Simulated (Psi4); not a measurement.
**[CF3]+ (SMILES F[C+](F)F) at wB97X-D/def2-QZVPD (density fitting, sweep point 6)**

Aim: the energy change on altering one bond length of [CF3]+ at wB97X-D/def2-QZVPD (density fitting, sweep point 6), from 2 runs. 

Program for the calculation: Psi4 1.11.

### 1 The structure to begin with

[CF3]+ has 4 atoms, charge +1, and is taken as a singlet. SMILES: `F[C+](F)F`. The coordinates come from a PBE0-D4/def2-TZVP relaxation.

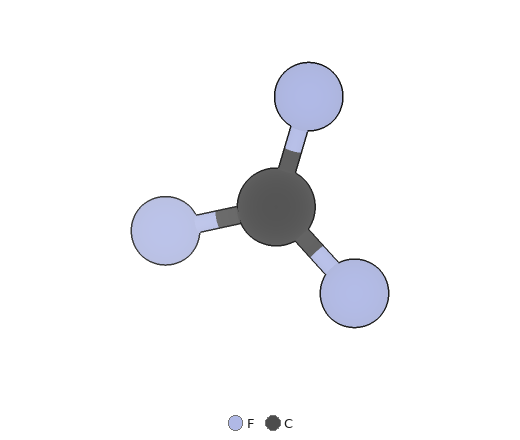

The structure, seen from a chosen angle (fluorine light blue, carbon dark grey).

### 2 The energy at wB97X-D/def2-QZVPD (density fitting, sweep point 6)

Contents of calc.inp:

```
memory 1600 MB

molecule m {
  1 1
  F      0.698600    -0.114600     1.005400
  C      0.000000     0.000000     0.000000
  F     -0.609500    -0.973400    -0.439400
  F     -0.089000     1.088000    -0.566000
  units angstrom
  symmetry c1
}

set {
  basis def2-QZVPD
  puream true
  scf_type df
  dft_radial_points 99
  dft_spherical_points 590
}

result, w = energy("wb97x-d", return_wfn=True)
```

Run with:

```
psi4 -n 1 calc.inp calc.out
```

calc.out:

```text
[...]
  Running in c1 symmetry.
[...]
  Nuclear repulsion =  130.092792016670501
[...]
  Multiplicity = 1
[...]
  Nalpha       = 16
  Nbeta        = 16
[...]
    Number of basis functions: 261
[...]
   @DF-RKS iter   1:  -337.22054257156947    4.25083e-01   1.96784e-03 DIIS/ADIIS
[...]
   @DF-RKS iter   6:  -337.31226940148110   -2.51760e-07   4.75572e-07 DIIS
[...]
    Orbital Energies [Eh]
    ---------------------
    Doubly Occupied:
       1A    -25.237187     2A    -25.237184     3A    -25.237169
       4A    -10.955074     5A     -1.842966     6A     -1.751265
       7A     -1.751260     8A     -1.151733     9A     -1.083309
      10A     -1.083305    11A     -1.046467    12A     -0.926082
      13A     -0.926074    14A     -0.910651    15A     -0.910648
      16A     -0.873561
[...]
  @DF-RKS Final Energy:  -337.31226940148110
   => Energetics <=
    Nuclear Repulsion Energy =            130.0927920166705007
    One-Electron Energy =                -715.2330090158427538
    Two-Electron Energy =                 273.7075753105071385
    DFT Exchange-Correlation Energy =     -25.8794685394856501
    Empirical Dispersion Energy =          -0.0001591733303658
    VV10 Nonlocal Energy =                  0.0000000000000000
    Total Energy =                       -337.3122694014811032
[...]
 Multipole Moments:
 ------------------------------------------------------------------------------------
     Multipole            Electronic (a.u.)      Nuclear  (a.u.)        Total (a.u.)
 ------------------------------------------------------------------------------------
 L = 1.  Multiply by 2.5417464519 to convert [e a0] to [Debye]
 Dipole X            :         -0.0000269           -0.0000164           -0.0000433
 Dipole Y            :          0.0000160            0.0000000            0.0000160
 Dipole Z            :          0.0000044            0.0000000            0.0000044
 Magnitude           :                                                    0.0000464
[...]
```

It took 20 s on 1 thread of Intel Xeon Platinum 8488C (Sapphire Rapids), shared host; peak memory 1.2 GiB.

### 3 The distorted shape, same level

Contents of cf3.in:

```
memory 1.6 GB

molecule molecule1 {
  1 1
  F      1.047926    -0.171904     1.508138
  C      0.000000     0.000000     0.000000
  F     -0.609500    -0.973400    -0.439400
  F     -0.089000     1.088000    -0.566000
  symmetry c1
}

set globals {
  basis def2-QZVPD
  puream true
  scf_type df
  dft_radial_points 99
  dft_spherical_points 590
}

energy("wb97x-d")
```

Run with:

```
psi4 cf3.in cf3.out -n 1
```

cf3.out:

```text
[...]
  Running in c1 symmetry.
[...]
  Nuclear repulsion =  114.082768816905656
[...]
  Multiplicity = 1
[...]
  Nalpha       = 16
  Nbeta        = 16
[...]
    Number of basis functions: 261
[...]
   @DF-RKS iter   1:  -336.93922836821264    9.74482e-02   2.58076e-03 ADIIS/DIIS
[...]
   @DF-RKS iter  10:  -337.16219238341171   -3.40241e-08   9.39993e-08 DIIS
[...]
    Orbital Energies [Eh]
    ---------------------
    Doubly Occupied:
       1A    -25.282989     2A    -25.282969     3A    -25.140297
       4A    -10.981099     5A     -1.846465     6A     -1.781316
       7A     -1.537046     8A     -1.171375     9A     -1.092072
      10A     -1.038790    11A     -1.037070    12A     -0.941857
      13A     -0.926926    14A     -0.842254    15A     -0.784425
      16A     -0.782761
[...]
  @DF-RKS Final Energy:  -337.16219238341171
   => Energetics <=
    Nuclear Repulsion Energy =            114.0827688169056557
    One-Electron Energy =                -683.9486497689392763
    Two-Electron Energy =                 258.3829957158871480
    DFT Exchange-Correlation Energy =     -25.6789083563702185
    Empirical Dispersion Energy =          -0.0003987908949689
    VV10 Nonlocal Energy =                  0.0000000000000000
    Total Energy =                       -337.1621923834117069
[...]
 Multipole Moments:
 ------------------------------------------------------------------------------------
     Multipole            Electronic (a.u.)      Nuclear  (a.u.)        Total (a.u.)
 ------------------------------------------------------------------------------------
 L = 1.  Multiply by 2.5417464519 to convert [e a0] to [Debye]
 Dipole X            :         -0.4035045           -0.0573314           -0.4608359
 Dipole Y            :          0.0662004            0.0094020            0.0756024
 Dipole Z            :         -0.5806901           -0.0824857           -0.6631758
 Magnitude           :                                                    0.8111027
[...]
```

Run time: 26 s. Hardware: 1 thread of Intel Xeon Platinum 8488C (Sapphire Rapids), shared host; peak memory 1.3 GiB.

### 4 Outcome

Level: wB97X-D/def2-QZVPD (density fitting, sweep point 6).

```
                                                         quantity          value
                                        first shape: total energy  -337.31227 Eh
                                         first shape: HOMO energy      -23.77 eV
                                         first shape: LUMO energy       -8.36 eV
                                       first shape: HOMO–LUMO gap       15.41 eV
                                   first shape: dispersion energy   -0.42 kJ/mol
                                    distorted shape: total energy  -337.16219 Eh
                                     distorted shape: HOMO energy      -21.30 eV
                                     distorted shape: LUMO energy      -10.78 eV
                                   distorted shape: HOMO–LUMO gap       10.52 eV
                               distorted shape: dispersion energy   -1.05 kJ/mol
energy change with the F1–C2 bond stretched from 1.230 to 1.844 Å       4.084 eV
```

**Reading.** With the F1–C2 bond stretched from 1.230 to 1.844 Å the energy rises by 4.08 eV (94 kcal/mol). The first shape isn't relaxed at this level, so the change isn't measured from a minimum.
